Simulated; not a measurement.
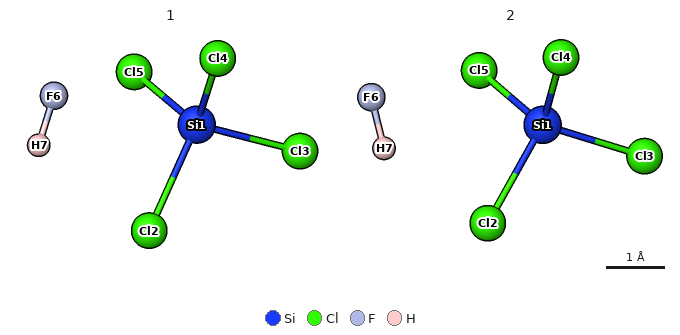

Two geometries of SiHCl₄F, drawn at one scale. One is the start of a relaxation, the other its converged end. Style: ball-and-stick. Shown at a tilt.

All numbers below come from RKS PBE0-D4/def2-SVP. (no spin polarisation; force threshold 0.03 eV/Å; at most 50 steps)

Q: Which geometry has the lower energy?

A: Structure 2 is the relaxed one. The run was meant to prepare an end point of a later path (reaction) calculation, from a guessed geometry; whether the relaxed structure still is that end point isn't judged here. After 5 accepted moves (6 points after the start) the energy has fallen by 9.57 kJ/mol. The largest force component goes from 0.78 to 0.0043 eV/Å. The line search rejected the trial step at point 5 of the run, counted from 0. The atom that moves furthest after the best rigid fit is F6 (0.44 Å). Largest moves by element: F 0.44 Å, Cl 0.13 Å, Si 0.12 Å, H 0.11 Å. Some distances before and after: Si1–Cl2 2.104 → 2.058 Å, Si1–Cl3 2.044 → 2.035 Å. Among the angles between lasting bonds that change: Cl2–Si1–Cl3 104.7° → 107.3°, Cl4–Si1–Cl5 113.8° → 111.4°, Cl3–Si1–Cl4 107.1° → 109.5°. The run took 13 s on 4 threads of Arm Neoverse V2 (shared host), peak memory 0.28 GiB.

Limits of the set-up: the start holds two separate molecules, 2.6 Å apart at their closest, whose relative position is a soft coordinate.
